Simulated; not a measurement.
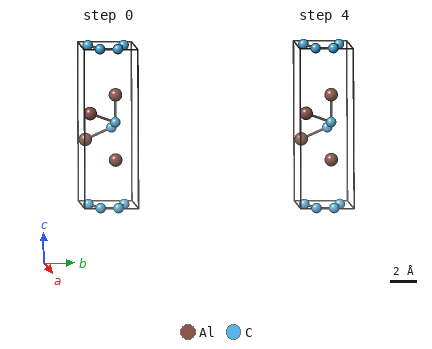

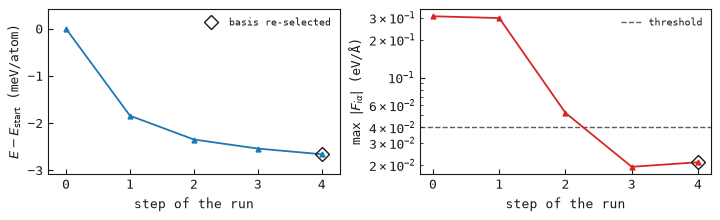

First and last geometry of a relaxation of a crystal of Al₂C₃ (a generated structure, set up in P1) (coarse preliminary run), with the history of the run. Style: ball-and-stick. Shown: the cell of the calculation, slightly off an axis.

Computed with an electronic-structure code, DFT PBE, scalar-relativistic, plane waves, PAW. Set-up: plane-wave cutoff 420 eV; k-point mesh 6 × 4 × 2; occupations gaussian; smearing width 0.1 eV; no spin polarisation; cell and atoms relaxed; force threshold 0.04 eV/Å; at most 70 steps.

What do the curves and the structures tell?

Answer. It converged. After 3 accepted moves (4 points after the start) the energy has fallen by 2.7 meV per atom. The largest force component goes from 0.31 to 0.021 eV/Å. The pressure goes from 0.09 to −0.03 GPa. The SCF was repeated once at an unchanged geometry on a basis and grid sized afresh for the cell, which shifted the energy by 0.1 meV per atom at most. The largest move relative to the cell is that of an Al atom, 0.037 Å along [−1 1 −1]. By element the largest moves are Al 0.037 Å, C 0.033 Å. The drawn cell changes as follows: a 2.522 → 2.541 Å (+0.7 %), b 4.340 → 4.302 Å (−0.9 %), c 12.927 → 13.007 Å (+0.6 %), α 92.9° → 93.1°; the volume changes by +0.4 %. Among the contacts that change: Al–C 2.380 → 2.350 Å, Al–Al 2.522 → 2.541 Å, C–C 1.460 → 1.475 Å, C–C 1.447 → 1.433 Å. The space group stays P1 (No. 1).

Limits of the set-up: the k-point mesh is coarse for a cell with partly filled bands.

Time and hardware: the PBE cell relaxation behind this (10 atoms in its input) took 49 s of wall time on one thread of Intel Xeon at 2.7 GHz, with a peak memory of 0.41 GiB. Launch command: `dft run input.yaml --threads 1 --pin off --max-ram 2560MiB --backend cpu --events-out ev --progress --plain --runs-dir out`. The host was shared with other jobs. The program was a development build.
